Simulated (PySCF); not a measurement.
Geometry relaxation of CBrCuO (part 2 of 2)

CBrCuO (Cu(CO)Br); MP2/3-21G, RHF (PySCF 2.14.0). The geometry comes from this level: GFN2-xTB.

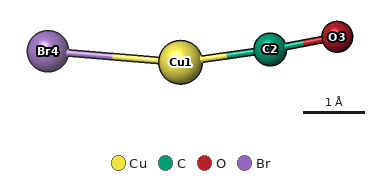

*The geometry at step 9 of the log (ball-and-stick view, seen at a tilt; atoms are numbered from 1 in the order of the input).*

Output, continued:
```
----------------------------------------------
cycle 13: E = -4303.50394921  dE = -0.000802679  norm(grad) = 0.00309925
Step   12 : Displace = 7.680e-02/9.428e-02 (rms/max) Trust = 7.649e-02 (-) Grad = 1.550e-03/2.221e-03 (rms/max) E (change) = -4303.5039492106 (-8.027e-04) Quality = 0.885
Hessian Eigenvalues: 4.99974e-02 5.00000e-02 5.00000e-02 ... 2.51171e-01 7.10788e-01 1.22802e+00

Geometry optimization cycle 14
Cartesian coordinates (Angstrom)
 Atom        New coordinates             dX        dY        dZ
  Cu  -0.361730   0.264119  -0.512988    0.011781 -0.008714  0.001095
   C  -0.110673   0.075683   1.064940    0.005927 -0.003037 -0.000306
   O   0.252262  -0.185052   2.167127   -0.009674  0.005978  0.006940
  Br   0.220140  -0.154750  -2.719088   -0.008034  0.005773 -0.007728
converged SCF energy = -4302.92959261362
E(RMP2_Scanner) = -4303.50397364155  E_corr = -0.57438102792709
E(SCS-RMP2_Scanner) = -4303.45946201161  E_corr = -0.529869397985184
--------------- RMP2_Scanner gradients ---------------
         x                y                z
0 Cu     0.0001356111     0.0001354650    -0.0004057581
1 C    -0.0003336430    -0.0001536836     0.0005344231
2 O     0.0002087663     0.0000487696    -0.0000897242
3 Br    -0.0000107344    -0.0000305511    -0.0000389408
----------------------------------------------
cycle 14: E = -4303.50397364  dE = -2.44309e-05  norm(grad) = 0.000823713
Step   13 : Displace = 1.219e-02/1.478e-02 (rms/max) Trust = 1.082e-01 (+) Grad = 4.119e-04/6.485e-04 (rms/max) E (change) = -4303.5039736416 (-2.443e-05) Quality = 1.161
Hessian Eigenvalues: 4.99960e-02 5.00000e-02 5.00000e-02 ... 2.47304e-01 6.92038e-01 1.23059e+00

Geometry optimization cycle 15
Cartesian coordinates (Angstrom)
 Atom        New coordinates             dX        dY        dZ
  Cu  -0.359872   0.262627  -0.512742    0.001858 -0.001492  0.000246
   C  -0.108853   0.075332   1.064619    0.001820 -0.000351 -0.000321
   O   0.249983  -0.184248   2.168436   -0.002280  0.000804  0.001309
  Br   0.218742  -0.153711  -2.720323   -0.001398  0.001040 -0.001235
converged SCF energy = -4302.92949213128
E(RMP2_Scanner) = -4303.50397530306  E_corr = -0.574483171778866
E(SCS-RMP2_Scanner) = -4303.45944731459  E_corr = -0.529955183310043
--------------- RMP2_Scanner gradients ---------------
         x                y                z
0 Cu     0.0001531883     0.0000367720     0.0000595162
1 C    -0.0002113988    -0.0000975971     0.0000244733
2 O     0.0000853839     0.0000655730    -0.0000714128
3 Br    -0.0000271733    -0.0000047480    -0.0000125766
----------------------------------------------
cycle 15: E = -4303.5039753  dE = -1.66151e-06  norm(grad) = 0.000317465
Step   14 : Displace = 2.302e-03/2.729e-03 (rms/max) Trust = 1.530e-01 (+) Grad = 1.587e-04/2.341e-04 (rms/max) E (change) = -4303.5039753031 (-1.662e-06) Quality = 1.355
Hessian Eigenvalues: 4.99359e-02 5.00000e-02 5.00000e-02 ... 2.46934e-01 7.39585e-01 1.23334e+00

Geometry optimization cycle 16
Cartesian coordinates (Angstrom)
 Atom        New coordinates             dX        dY        dZ
  Cu  -0.359872   0.262501  -0.512747    0.000000 -0.000126 -0.000006
   C  -0.108049   0.075547   1.064443    0.000804  0.000215 -0.000176
   O   0.249286  -0.184456   2.168666   -0.000697 -0.000208  0.000230
  Br   0.218634  -0.153592  -2.720371   -0.000107  0.000119 -0.000048
converged SCF energy = -4302.92947212201
E(RMP2_Scanner) = -4303.50397535503  E_corr = -0.574503233015572
E(SCS-RMP2_Scanner) = -4303.45944428777  E_corr = -0.529972165761528
--------------- RMP2_Scanner gradients ---------------
         x                y                z
0 Cu     0.0000895210     0.0000119284     0.0001322051
1 C    -0.0001012365    -0.0000571587    -0.0001070620
2 O     0.0000295569     0.0000451617    -0.0000296288
3 Br    -0.0000178414     0.0000000686     0.0000044856
----------------------------------------------
cycle 16: E = -4303.50397536  dE = -5.19694e-08  norm(grad) = 0.000233971
Step   15 : Displace = 5.499e-04/8.365e-04 (rms/max) Trust = 2.163e-01 (+) Grad = 1.170e-04/1.601e-04 (rms/max) E (change) = -4303.5039753550 (-5.197e-08) Quality = 0.192
Hessian Eigenvalues: 4.96949e-02 5.00000e-02 5.00000e-02 ... 2.46898e-01 7.47245e-01 1.22697e+00

Geometry optimization cycle 17
Cartesian coordinates (Angstrom)
 Atom        New coordinates             dX        dY        dZ
  Cu  -0.360154   0.262630  -0.512813   -0.000282  0.000129 -0.000065
   C  -0.107798   0.075799   1.064420    0.000250  0.000252 -0.000023
   O   0.249181  -0.184733   2.168645   -0.000105 -0.000278 -0.000021
  Br   0.218771  -0.153695  -2.720262    0.000136 -0.000103  0.000109
converged SCF energy = -4302.92948040009
E(RMP2_Scanner) = -4303.50397575604  E_corr = -0.57449535594304
E(SCS-RMP2_Scanner) = -4303.45944599519  E_corr = -0.529965595102781
--------------- RMP2_Scanner gradients ---------------
         x                y                z
0 Cu     0.0000400991     0.0000105854     0.0000666072
1 C    -0.0000462019    -0.0000338278    -0.0000691953
2 O     0.0000145256     0.0000237879    -0.0000015808
3 Br    -0.0000084227    -0.0000005454     0.0000041689
----------------------------------------------
cycle 17: E = -4303.50397576  dE = -4.01008e-07  norm(grad) = 0.000122847
Step   16 : Displace = 2.836e-04/3.700e-04 (rms/max) Trust = 2.749e-04 (-) Grad = 6.142e-05/8.982e-05 (rms/max) E (change) = -4303.5039757560 (-4.010e-07) Quality = 3.682
Hessian Eigenvalues: 4.98791e-02 5.00000e-02 5.00000e-02 ... 2.46885e-01 6.59081e-01 1.22574e+00

Geometry optimization cycle 18
Cartesian coordinates (Angstrom)
 Atom        New coordinates             dX        dY        dZ
  Cu  -0.360431   0.262759  -0.512874   -0.000278  0.000130 -0.000061
   C  -0.107609   0.076073   1.064420    0.000189  0.000274  0.000000
   O   0.249123  -0.185027   2.168593   -0.000058 -0.000294 -0.000052
  Br   0.218917  -0.153805  -2.720149    0.000146 -0.000109  0.000113
converged SCF energy = -4302.9294925617
E(RMP2_Scanner) = -4303.50397586835  E_corr = -0.574483306653528
E(SCS-RMP2_Scanner) = -4303.45944797342  E_corr = -0.529955411721172
--------------- RMP2_Scanner gradients ---------------
         x                y                z
0 Cu    -0.0000038759     0.0000070467    -0.0000050998
1 C     0.0000037055    -0.0000098328    -0.0000075436
2 O     0.0000001689     0.0000035430     0.0000105077
3 Br     0.0000000015    -0.0000007569     0.0000021357
----------------------------------------------
cycle 18: E = -4303.50397587  dE = -1.12317e-07  norm(grad) = 1.96503e-05
Step   17 : Displace = 2.810e-04/3.612e-04 (rms/max) Trust = 3.888e-04 (+) Grad = 9.825e-06/1.294e-05 (rms/max) E (change) = -4303.5039758684 (-1.123e-07) Quality = 2.948
Hessian Eigenvalues: 4.98477e-02 5.00000e-02 5.00000e-02 ... 2.46889e-01 6.69314e-01 1.22884e+00

Geometry optimization cycle 19
Cartesian coordinates (Angstrom)
 Atom        New coordinates             dX        dY        dZ
  Cu  -0.360434   0.262758  -0.512872   -0.000003 -0.000001  0.000002
   C  -0.107621   0.076102   1.064429   -0.000012  0.000030  0.000009
   O   0.249127  -0.185050   2.168580    0.000004 -0.000023 -0.000012
  Br   0.218928  -0.153810  -2.720147    0.000011 -0.000005  0.000002
converged SCF energy = -4302.92949381502
E(RMP2_Scanner) = -4303.50397669752  E_corr = -0.574482882504078
E(SCS-RMP2_Scanner) = -4303.45944885462  E_corr = -0.529955039606136
--------------- RMP2_Scanner gradients ---------------
         x                y                z
0 Cu    -0.0000027691     0.0000036271    -0.0000075060
1 C     0.0000030086    -0.0000046685     0.0000032233
2 O    -0.0000003941     0.0000016607     0.0000035231
3 Br     0.0000001546    -0.0000006193     0.0000007597
----------------------------------------------
cycle 19: E = -4303.5039767  dE = -8.2917e-07  norm(grad) = 1.16065e-05
```

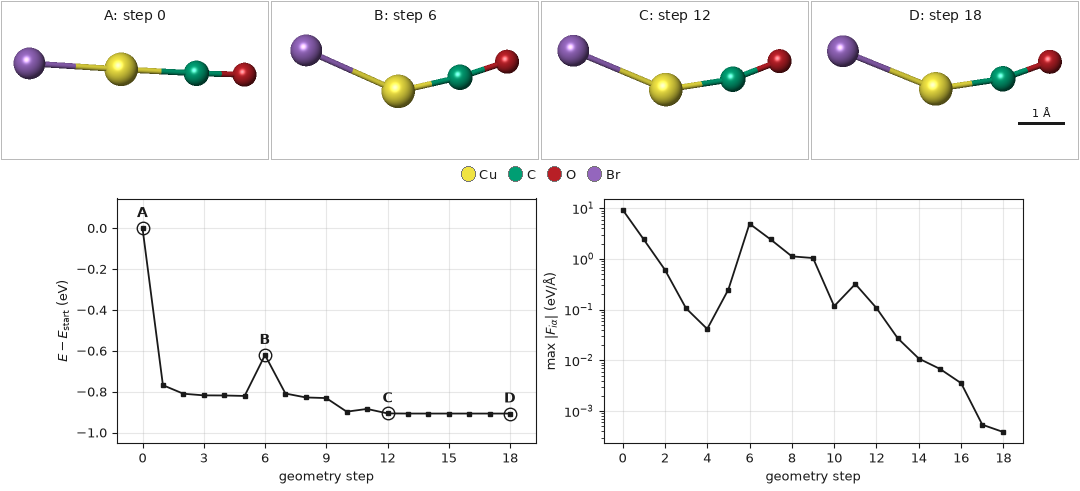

*Frames of the relaxation (ball-and-stick view, seen at an oblique angle) above the curves, on which the letters mark them (steps are counted from 0).*

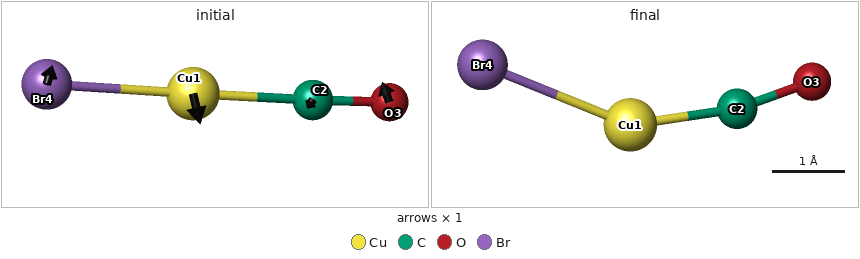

*Before (left) and after (right) the relaxation, at one scale (ball-and-stick view, seen at an oblique angle). The black arrows give the displacements, at true length.*

The atom that moves furthest after the best rigid fit is Cu1 (0.45 Å). By element the largest moves are Cu 0.45 Å, O 0.30 Å, Br 0.29 Å, C 0.15 Å. Among the contacts that change: Cu1–C2 1.776 → 1.608 Å, Cu1–Br4 2.169 → 2.320 Å, C2–O3 1.137 → 1.189 Å. Among the angles that change: C2–Cu1–Br4 179.4° → 150.8°, Cu1–C2–O3 178.6° → 169.4°. After 18 geometry steps the energy has fallen by 0.907 eV. The largest force component goes from 9.4 to 0.00039 eV/Å. (Atoms are counted from 1 in the order of the input.)

```
Step   18 : Displace = 2.126e-05/3.184e-05 (rms/max) Trust = 5.499e-04 (+) Grad = 5.803e-06/8.784e-06 (rms/max) E (change) = -4303.5039766975 (-8.292e-07) Quality = 1444.987
Hessian Eigenvalues: 4.98477e-02 5.00000e-02 5.00000e-02 ... 2.46889e-01 6.69314e-01 1.22884e+00
Converged! =D

converged: True
Cu         -0.36043404        0.26275799       -0.51287228
C          -0.10762118        0.07610250        1.06442902
O           0.24912711       -0.18505027        2.16858046
Br          0.21892758       -0.15381022       -2.72014725
converged SCF energy = -4302.92949381505
E(RMP2) = -4303.50397592091  E_corr = -0.574482105852657
E(SCS-RMP2) = -4303.45944819463  E_corr = -0.529954379575289
Final energy -4303.503975920906
```

Trajectory as extended XYZ (Å, eV, eV/Å), 19 frames, from step=0 to step=18:
```
4
Properties=species:S:1:pos:R:3:forces:R:3 step=0 energy=-117103.40231
Cu   -0.0129    0.0098   -0.6299   -0.0356   0.0431   6.7145
C    -0.0023    0.0047    1.1465   -0.0734   0.0526  -9.3968
O     0.0221   -0.0201    2.2827    0.0842  -0.0770   4.9604
Br   -0.0070    0.0056   -2.7992    0.0249  -0.0186  -2.2780
4
Properties=species:S:1:pos:R:3:forces:R:3 step=1 energy=-117104.17014
Cu   -0.0167    0.0124   -0.5291   -0.0389   0.0391   1.5281
C    -0.0017    0.0031    1.0846   -0.0087  -0.0060  -2.4274
O     0.0230   -0.0197    2.2562    0.0284  -0.0180   1.6934
Br   -0.0046    0.0042   -2.8117    0.0192  -0.0151  -0.7942
4
Properties=species:S:1:pos:R:3:forces:R:3 step=2 energy=-117104.21188
Cu   -0.0218    0.0161   -0.5012   -0.0446   0.0383  -0.6135
C    -0.0018    0.0022    1.0751    0.0211  -0.0248   0.4830
O     0.0253   -0.0206    2.2629    0.0082  -0.0015   0.3028
Br   -0.0017    0.0023   -2.8368    0.0152  -0.0119  -0.1723
4
Properties=species:S:1:pos:R:3:forces:R:3 step=3 energy=-117104.21995
Cu   -0.0259    0.0192   -0.5082   -0.0359   0.0300   0.1064
C    -0.0022    0.0020    1.0873    0.0171  -0.0191  -0.0530
O     0.0275   -0.0218    2.2789    0.0024   0.0017  -0.0713
Br    0.0006    0.0007   -2.8580    0.0164  -0.0125   0.0178
4
Properties=species:S:1:pos:R:3:forces:R:3 step=4 energy=-117104.22049
Cu   -0.0302    0.0224   -0.5071   -0.0417   0.0332   0.0108
C    -0.0031    0.0024    1.0859    0.0160  -0.0164   0.0073
O     0.0300   -0.0235    2.2769    0.0066  -0.0024  -0.0229
Br    0.0033   -0.0013   -2.8557    0.0191  -0.0144   0.0048
4
Properties=species:S:1:pos:R:3:forces:R:3 step=5 energy=-117104.22280
Cu   -0.0560    0.0414   -0.5040   -0.0750   0.0530  -0.2499
C    -0.0088    0.0054    1.0824    0.0125  -0.0054   0.1614
O     0.0453   -0.0339    2.2709    0.0281  -0.0226   0.1032
Br    0.0194   -0.0129   -2.8493    0.0344  -0.0250  -0.0147
4
Properties=species:S:1:pos:R:3:forces:R:3 step=6 energy=-117104.02273
Cu   -0.4008    0.2969   -0.4581   -0.6312   0.4474  -4.9525
C    -0.0872    0.0494    1.0009    0.0237   0.0007   3.6002
O     0.2523   -0.1762    2.0993    0.6977  -0.5297   1.5728
Br    0.2357   -0.1701   -2.6421   -0.0902   0.0816  -0.2206
4
Properties=species:S:1:pos:R:3:forces:R:3 step=7 energy=-117104.21094
Cu   -0.2308    0.1703   -0.4826   -0.2970   0.1947  -2.4212
C    -0.0483    0.0272    1.0503   -0.0333   0.0612   1.6007
O     0.1502   -0.1055    2.2068    0.2839  -0.2282   0.8817
Br    0.1289   -0.0920   -2.7745    0.0464  -0.0277  -0.0611
4
Properties=species:S:1:pos:R:3:forces:R:3 step=8 energy=-117104.23014
Cu   -0.1470    0.1085   -0.4953   -0.1997   0.1295  -1.1260
C    -0.0303    0.0171    1.0685   -0.0147   0.0388   0.6271
O     0.1007   -0.0715    2.2426    0.1422  -0.1186   0.5816
Br    0.0766   -0.0540   -2.8159    0.0722  -0.0498  -0.0827
4
Properties=species:S:1:pos:R:3:forces:R:3 step=9 energy=-117104.23319
Cu   -0.1486    0.1095   -0.4962   -0.1993   0.1291  -1.0440
C    -0.0316    0.0181    1.0694   -0.0088   0.0347   0.5802
O     0.1024   -0.0728    2.2434    0.1349  -0.1133   0.5383
Br    0.0778   -0.0548   -2.8167    0.0732  -0.0505  -0.0745
4
Properties=species:S:1:pos:R:3:forces:R:3 step=10 energy=-117104.29967
Cu   -0.2963    0.2165   -0.5117   -0.1173   0.0625   0.0554
C    -0.0932    0.0610    1.0745    0.1035  -0.0355  -0.0500
O     0.2118   -0.1527    2.2059   -0.0299   0.0015  -0.0919
Br    0.1777   -0.1248   -2.7687    0.0437  -0.0285   0.0865
4
Properties=species:S:1:pos:R:3:forces:R:3 step=11 energy=-117104.28633
Cu   -0.4491    0.3282   -0.5173    0.2406  -0.1989   0.3210
C    -0.1421    0.0958    1.0585    0.0060   0.0360  -0.1529
O     0.3134   -0.2279    2.1101   -0.1491   0.0881  -0.1511
Br    0.2777   -0.1961   -2.6513   -0.0974   0.0748  -0.0170
4
Properties=species:S:1:pos:R:3:forces:R:3 step=12 energy=-117104.30817
Cu   -0.3735    0.2728   -0.5141    0.0202  -0.0325   0.1076
C    -0.1166    0.0787    1.0652    0.0246   0.0122  -0.0990
O     0.2619   -0.1910    2.1602   -0.0346   0.0100  -0.0155
Br    0.2282   -0.1605   -2.7114   -0.0102   0.0103   0.0068
4
Properties=species:S:1:pos:R:3:forces:R:3 step=13 energy=-117104.30884
Cu   -0.3617    0.2641   -0.5130   -0.0070  -0.0070   0.0209
C    -0.1107    0.0757    1.0649    0.0172   0.0079  -0.0275
O     0.2523   -0.1851    2.1671   -0.0107  -0.0025   0.0046
Br    0.2201   -0.1547   -2.7191    0.0006   0.0016   0.0020
4
Properties=species:S:1:pos:R:3:forces:R:3 step=14 energy=-117104.30888
Cu   -0.3599    0.2626   -0.5127   -0.0079  -0.0019  -0.0031
C    -0.1089    0.0753    1.0646    0.0109   0.0050  -0.0013
O     0.2500   -0.1842    2.1684   -0.0044  -0.0034   0.0037
Br    0.2187   -0.1537   -2.7203    0.0014   0.0002   0.0006
4
Properties=species:S:1:pos:R:3:forces:R:3 step=15 energy=-117104.30888
Cu   -0.3599    0.2625   -0.5127   -0.0046  -0.0006  -0.0068
C    -0.1080    0.0755    1.0644    0.0052   0.0029   0.0055
O     0.2493   -0.1845    2.1687   -0.0015  -0.0023   0.0015
Br    0.2186   -0.1536   -2.7204    0.0009   0.0000  -0.0002
4
Properties=species:S:1:pos:R:3:forces:R:3 step=16 energy=-117104.30890
Cu   -0.3602    0.2626   -0.5128   -0.0021  -0.0005  -0.0034
C    -0.1078    0.0758    1.0644    0.0024   0.0017   0.0036
O     0.2492   -0.1847    2.1686   -0.0007  -0.0012   0.0001
Br    0.2188   -0.1537   -2.7203    0.0004   0.0000  -0.0002
4
Properties=species:S:1:pos:R:3:forces:R:3 step=17 energy=-117104.30890
Cu   -0.3604    0.2628   -0.5129    0.0002  -0.0004   0.0003
C    -0.1076    0.0761    1.0644   -0.0002   0.0005   0.0004
O     0.2491   -0.1850    2.1686    0.0000  -0.0002  -0.0005
Br    0.2189   -0.1538   -2.7201    0.0000   0.0000  -0.0001
4
Properties=species:S:1:pos:R:3:forces:R:3 step=18 energy=-117104.30892
Cu   -0.3604    0.2628   -0.5129    0.0001  -0.0002   0.0004
C    -0.1076    0.0761    1.0644   -0.0002   0.0002  -0.0002
O     0.2491   -0.1850    2.1686    0.0000  -0.0001  -0.0002
Br    0.2189   -0.1538   -2.7201    0.0000   0.0000   0.0000
```

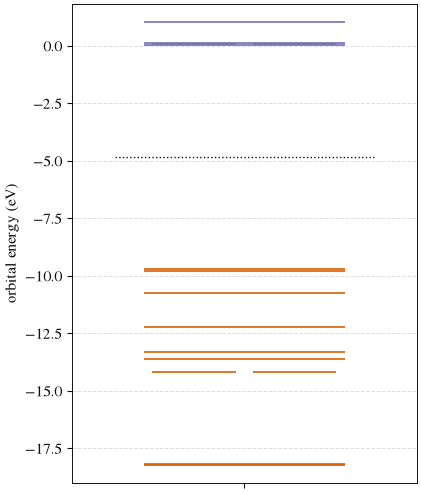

*Orbital energies near the frontier (SCF reference); the dotted line parts filled from empty levels, and levels within 0.02 eV of each other stand side by side.*

Highest filled −9.72 eV, lowest empty 0.01 eV, 9.73 eV apart.

The run was set up as follows.

The input (input.py):
```python
from pyscf import gto, mp
from pyscf.geomopt.geometric_solver import kernel as optimise

system = gto.M(
    atom='''
Cu    -0.024321     0.018576    -1.190395
C     -0.004271     0.008882     2.166590
O      0.041857    -0.037946     4.313602
Br    -0.013266     0.010488    -5.289816
''',
    charge=0,
    unit='bohr',
    max_memory=1860,
    basis='3-21g',
    spin=0,
    verbose=3,
)

myscf = system.RHF()
myscf.conv_tol = 1e-10
myscf.kernel()
if not myscf.converged:
    myscf = myscf.newton().run(myscf.mo_coeff, myscf.mo_occ)
pt = mp.MP2(myscf, frozen=16).run()
converged, mol_eq = optimise(pt, maxsteps=60, convergence_set='GAU_TIGHT')
print('converged:', converged)
print(mol_eq.tostring())

myscf.reset(mol_eq)
system = mol_eq
myscf.kernel()
if not myscf.converged:
    myscf = myscf.newton().run(myscf.mo_coeff, myscf.mo_occ)
pt = mp.MP2(myscf, frozen=16).run()
energy = pt.e_tot
print('Final energy', energy)
```

Launch command:
```bash
OMP_NUM_THREADS=1 python input.py
```

Results in brief:

- outcome: converged
- total energy: −4303.503976 hartree
- SCF energy: −4302.929494 hartree
- correlation energy: −0.574482 hartree
- basis functions: 67
- HOMO of the SCF reference: −9.72 eV
- LUMO of the SCF reference: 0.01 eV
- hardware: 1 thread of AMD EPYC (Zen 3), 24 GiB of memory available, shared host
- wall time: 76 s
- peak memory: 0.44 GiB
